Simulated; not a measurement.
# Geometry relaxation of AlBH3ClOF2 (part 2 of 2)

The same run, continued: AlBH3ClOF2; RKS PBE0-D4/6-31G*. The input holds or restrains some coordinates. It belongs to a series of runs on one base structure; here: pulled along the bonds that form and break, towards end B.

Geometry of the input (Å):
```
B  0.0000  0.0000  0.0000
F  0.0000  0.0000  1.6700
F  1.1431  0.0000  -0.6600
Cl -1.6108  0.0000  -0.9300
O  -0.2190  -1.6079  0.5392
Al -0.9015  -2.9289  -0.4394
H  -0.2335  -4.3385  -0.4212
H  -2.1676  -2.6770  -1.3152
H  -0.1387  -1.0182  1.5024
```

Trajectory as extended XYZ, continued
```
9
Properties=species:S:1:pos:R:3:forces:R:3 step=5 energy=-27313.81921
B    -0.0400   -0.4214   -0.4339   -1.7035  -2.0154   1.2153
F    -0.0181    0.1628    2.0213   -0.0629  -0.2533   0.0414
F     1.0930    0.1565   -0.6074    1.1650   0.8780  -0.3950
Cl   -1.5795    0.3483   -0.9077    0.4344   0.1127  -0.0661
O    -0.0844   -1.7165    0.0737    0.2327   1.2763  -0.5723
Al   -0.9270   -3.0810   -0.5685   -0.0664   0.0100  -0.0985
H    -0.2185   -4.4682   -0.3580    0.0080  -0.1429   0.1015
H    -2.2636   -2.7786   -1.3430   -0.1025  -0.1164  -0.0624
H    -0.0900   -0.7724    2.0694    0.0952   0.2509  -0.1638
9
Properties=species:S:1:pos:R:3:forces:R:3 step=6 energy=-27313.93393
B    -0.0732   -0.3980   -0.4123    0.1378  -0.8062   0.2169
F    -0.0301    0.0993    2.0575   -0.0535   0.1701  -0.0447
F     1.0562    0.2488   -0.6250    0.0039  -0.0043   0.0818
Cl   -1.5752    0.4113   -0.8770   -0.0527   0.0026   0.0468
O    -0.0472   -1.7100   -0.0056   -0.0957   0.9969  -0.2237
Al   -0.9350   -3.0839   -0.5814    0.0426  -0.1177  -0.0081
H    -0.2933   -4.4749   -0.1729   -0.0764   0.0452   0.0306
H    -2.2264   -2.8329   -1.4569    0.0063  -0.0478  -0.0118
H    -0.0038   -0.8302    2.0194    0.0877  -0.2387  -0.0879
9
Properties=species:S:1:pos:R:3:forces:R:3 step=7 energy=-27313.96523
B    -0.1120   -0.3801   -0.4143    0.1190  -0.8512   0.3456
F    -0.0068    0.0718    2.0619   -0.0587   0.1315  -0.0212
F     1.0136    0.2824   -0.6017   -0.0437  -0.0321   0.0123
Cl   -1.6289    0.4272   -0.8246   -0.0352   0.0101  -0.0072
O    -0.0777   -1.6995   -0.0298   -0.0079   1.0218  -0.2469
Al   -0.9349   -3.0937   -0.5984   -0.0391  -0.0538   0.0150
H    -0.3987   -4.4674   -0.0185   -0.0486   0.0457   0.0078
H    -2.1195   -2.8654   -1.6226    0.0386  -0.0617  -0.0108
H     0.1370   -0.8458    1.9937    0.0756  -0.2103  -0.0946
9
Properties=species:S:1:pos:R:3:forces:R:3 step=8 energy=-27313.96879 accepted=F
B    -0.1439   -0.3527   -0.4111   -0.0191  -1.0434   0.2797
F    -0.0312    0.0190    2.0838    0.4329  -1.1014  -0.1667
F     0.9771    0.3143   -0.6031    0.0002   0.0249   0.0515
Cl   -1.6727    0.4478   -0.7982    0.0156   0.0020   0.0154
O    -0.1010   -1.6802   -0.0524   -0.0052   1.0441  -0.2388
Al   -0.9528   -3.0896   -0.5941   -0.0734  -0.0834  -0.1211
H    -0.4998   -4.4443    0.1175   -0.0991   0.1844  -0.0514
H    -2.0180   -2.9172   -1.7764    0.1782  -0.0679   0.1997
H     0.3142   -0.8674    1.9798   -0.4300   1.0407   0.0317
9
Properties=species:S:1:pos:R:3:forces:R:3 step=9 energy=-27313.97889
B    -0.1251   -0.3641   -0.4159    0.1209  -0.9163   0.3205
F     0.0012    0.0376    2.0677   -0.0635   0.1373  -0.0117
F     0.9957    0.3070   -0.5990   -0.0405  -0.0109   0.0138
Cl   -1.6505    0.4359   -0.8092   -0.0294   0.0106  -0.0018
O    -0.0799   -1.6887   -0.0503   -0.0298   1.0386  -0.2341
Al   -0.9400   -3.0886   -0.5992   -0.0217  -0.0546   0.0190
H    -0.4497   -4.4438    0.0590   -0.0458   0.0417   0.0047
H    -2.0717   -2.8960   -1.6883    0.0357  -0.0408  -0.0047
H     0.1919   -0.8698    1.9810    0.0741  -0.2055  -0.1057
9
Properties=species:S:1:pos:R:3:forces:R:3 step=10 energy=-27313.99206
B    -0.1343   -0.3468   -0.4191    0.0852  -0.9760   0.3126
F    -0.0190   -0.0048    2.0750    0.0310  -0.1418  -0.0391
F     0.9813    0.3367   -0.5885   -0.0428  -0.0098   0.0178
Cl   -1.6683    0.4475   -0.7936   -0.0064  -0.0020  -0.0073
O    -0.0788   -1.6772   -0.0755   -0.0317   1.0576  -0.2445
Al   -0.9452   -3.0838   -0.5981   -0.0237  -0.0593   0.0220
H    -0.5084   -4.4213    0.1343   -0.0390   0.0689  -0.0052
H    -2.0268   -2.9332   -1.7457    0.0511  -0.0177   0.0170
H     0.2715   -0.8874    1.9571   -0.0236   0.0801  -0.0734
9
Properties=species:S:1:pos:R:3:forces:R:3 step=11 energy=-27314.00694
B    -0.1468   -0.3245   -0.4250    0.0912  -1.0294   0.2684
F    -0.0067   -0.0725    2.0780   -0.0601   0.1166   0.0169
F     0.9532    0.3867   -0.5784   -0.0263  -0.0101   0.0185
Cl   -1.6989    0.4498   -0.7707   -0.0057  -0.0107  -0.0024
O    -0.0656   -1.6620   -0.1182   -0.0453   1.0973  -0.2026
Al   -0.9501   -3.0733   -0.5924   -0.0210  -0.0453  -0.0062
H    -0.5975   -4.3715    0.2442   -0.0221   0.0468   0.0094
H    -1.9500   -2.9772   -1.8159    0.0296  -0.0036   0.0141
H     0.3345   -0.9260    1.9242    0.0597  -0.1615  -0.1161
9
Properties=species:S:1:pos:R:3:forces:R:3 step=12 energy=-27314.01201
B    -0.1538   -0.3204   -0.4138    0.0978  -1.0838   0.0813
F     0.0100   -0.0914    2.0895   -0.0881   0.1441  -0.0056
F     0.9324    0.4117   -0.5636   -0.0184   0.0036   0.0564
Cl   -1.7223    0.4303   -0.7420   -0.0032  -0.0058   0.0274
O    -0.0485   -1.6653   -0.1499   -0.0496   1.1941  -0.0683
Al   -0.9516   -3.0724   -0.5997   -0.0380  -0.0400   0.0043
H    -0.6691   -4.3403    0.3054   -0.0122   0.0301   0.0016
H    -1.8967   -2.9977   -1.8660    0.0204  -0.0101   0.0028
H     0.3716   -0.9248    1.8859    0.0912  -0.2322  -0.0999
9
Properties=species:S:1:pos:R:3:forces:R:3 step=13 energy=-27314.00985 accepted=F
B    -0.1685   -0.2994   -0.4530    0.1861  -0.9809   0.6171
F     0.0337   -0.1744    2.0588   -0.0851   0.1119   0.1029
F     0.8972    0.4792   -0.5213   -0.1521  -0.1503  -0.1599
Cl   -1.7648    0.4357   -0.6938    0.0841  -0.0765  -0.1133
O    -0.0341   -1.6453   -0.2043   -0.0774   1.2134  -0.2950
Al   -0.9576   -3.0602   -0.5900   -0.0501  -0.0972  -0.0174
H    -0.7827   -4.2631    0.4448   -0.0350   0.1620  -0.1249
H    -1.7908   -3.0565   -1.9454    0.0619  -0.0373   0.1256
H     0.4397   -0.9865    1.8500    0.0677  -0.1451  -0.1350
9
Properties=species:S:1:pos:R:3:forces:R:3 step=14 energy=-27314.02050
B    -0.1623   -0.3029   -0.4272    0.1239  -1.1101   0.1756
F     0.0077   -0.1574    2.0832   -0.0903   0.1520   0.0446
F     0.9139    0.4491   -0.5532   -0.0444  -0.0153   0.0294
Cl   -1.7421    0.4292   -0.7492    0.0114  -0.0057   0.0120
O    -0.0418   -1.6476   -0.1719   -0.0627   1.1596  -0.1370
Al   -0.9578   -3.0578   -0.5881   -0.0113  -0.0177  -0.0181
H    -0.7201   -4.2943    0.3725   -0.0164   0.0365   0.0023
H    -1.8498   -3.0249   -1.8952    0.0129  -0.0097   0.0208
H     0.4242   -0.9639    1.8749    0.0769  -0.1897  -0.1296
9
Properties=species:S:1:pos:R:3:forces:R:3 step=15 energy=-27314.02485
B    -0.1651   -0.2954   -0.4340    0.1340  -1.1055   0.2304
F    -0.0033   -0.2070    2.0809   -0.0261   0.0428   0.0335
F     0.8978    0.4808   -0.5313   -0.0683  -0.0481   0.0019
Cl   -1.7587    0.4176   -0.7362    0.0315  -0.0155  -0.0126
O    -0.0241   -1.6416   -0.2000   -0.0510   1.1749  -0.1855
Al   -0.9500   -3.0528   -0.5942   -0.0738  -0.0116   0.0707
H    -0.7801   -4.2496    0.4349    0.0045   0.0596  -0.0583
H    -1.8164   -3.0471   -1.9196    0.0409  -0.0203   0.0162
H     0.4718   -0.9754    1.8453    0.0085  -0.0763  -0.0962
9
Properties=species:S:1:pos:R:3:forces:R:3 step=16 energy=-27314.02633
B    -0.1702   -0.2845   -0.4338    0.1873  -1.1368   0.1674
F     0.0021   -0.2476    2.0826    0.0588  -0.0885  -0.0095
F     0.8850    0.5047   -0.5225   -0.1062  -0.0805   0.0193
Cl   -1.7722    0.4176   -0.7241    0.0276  -0.0185  -0.0012
O    -0.0169   -1.6337   -0.2261   -0.1031   1.2394  -0.1266
Al   -0.9760   -3.0358   -0.5781    0.0523  -0.0978  -0.0336
H    -0.8173   -4.2141    0.4813   -0.0532   0.1260  -0.0756
H    -1.7664   -3.0829   -1.9551    0.0158   0.0005   0.1097
H     0.5040   -0.9941    1.8217   -0.0794   0.0563  -0.0499
9
Properties=species:S:1:pos:R:3:forces:R:3 step=17 energy=-27314.03544
B    -0.1579   -0.2807   -0.4461    0.2601  -1.1696   0.1087
F    -0.0345   -0.3149    2.0707   -0.1154   0.1340   0.0851
F     0.8767    0.5344   -0.4993   -0.0227   0.0433   0.0068
Cl   -1.7731    0.3849   -0.7345   -0.0388   0.0063  -0.0052
O     0.0364   -1.6277   -0.2781   -0.1432   1.1834  -0.0382
Al   -0.9616   -3.0158   -0.5686   -0.0170  -0.0454  -0.0427
H    -0.8274   -4.1537    0.5279   -0.0261   0.0462  -0.0298
H    -1.7842   -3.0693   -1.9210   -0.0002  -0.0293   0.0484
H     0.4976   -1.0277    1.7948    0.1034  -0.1689  -0.1331
```

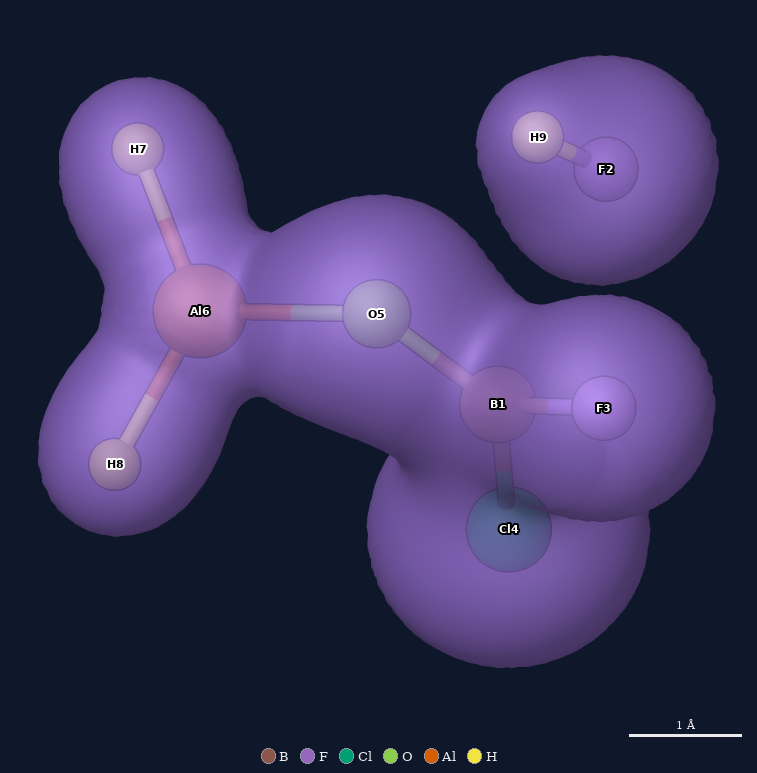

Fig. 1: Isosurface of the total electron density at 0.2 e/Å³ (purple), seen face on. At this value the surface falls into two separate pieces. It is pinched off along the B···F (2.52 Å) contacts. On the grid the lowest density along these lines, outside the cores, is 0.11 e/Å³ (B···F, 2.52 Å), 1.5 e/Å³ (B–F, 1.32 Å), 1.5 e/Å³ (B–O, 1.37 Å) and 0.64 e/Å³ (Al–O, 1.73 Å).

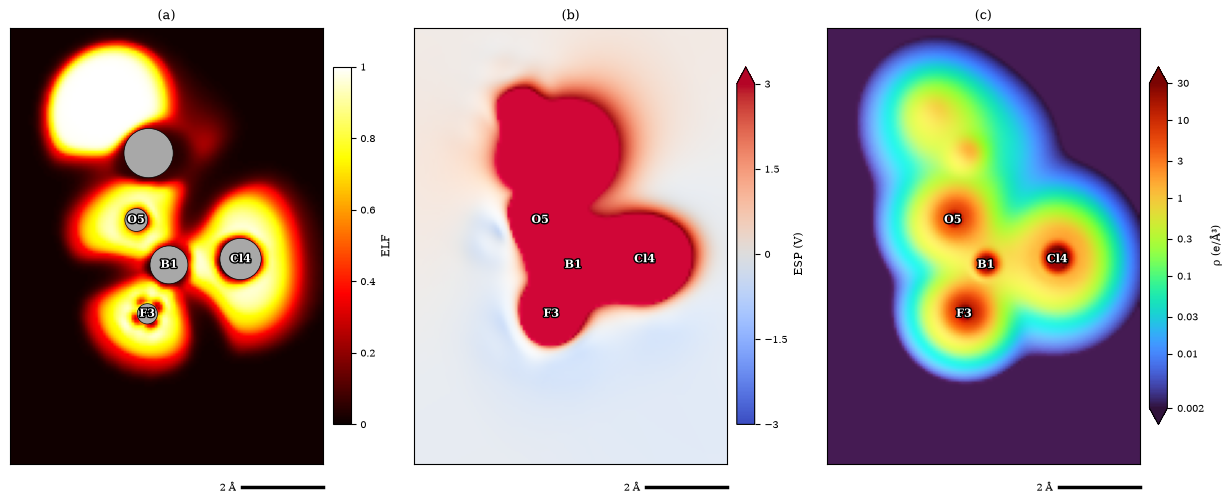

Fig. 2: (a) ELF; (b) molecular electrostatic potential; (c) total electron density on the plane of atoms F3, B1 and Cl4. Grey discs, where drawn, cover atomic cores. Atoms in the plane: B, F, Cl and O. B–F (1.32 Å): ρ at the midpoint is about 2.2 e/Å³; the ELF peaks at about 0.85 between the atoms (a shared but strongly polarised pair).

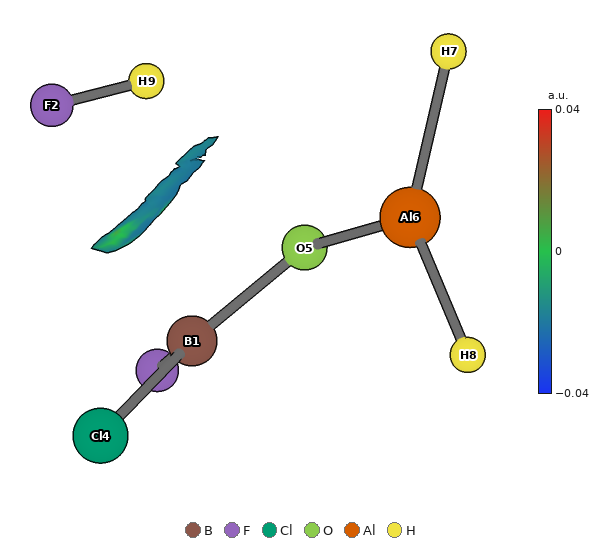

Fig. 3: Non-covalent interaction (NCI) plot: the surface where the reduced density gradient is 0.4, for densities under 0.05 a.u., coloured by sign(λ₂)ρ; seen at an oblique angle.

Results in brief

- outcome: converged under the restraints of the input
- total energy: −27314.0355 eV
- mean-field energy: −27313.8638 eV
- largest force (length of the vector) at the end, held atoms and coordinates included: 1.203 eV/Å
- hardware: 2 threads of Arm Neoverse V2, 24 GiB of memory available, shared host
- wall time: 51 s (CPU time 98 s)
- peak memory: 0.23 GiB
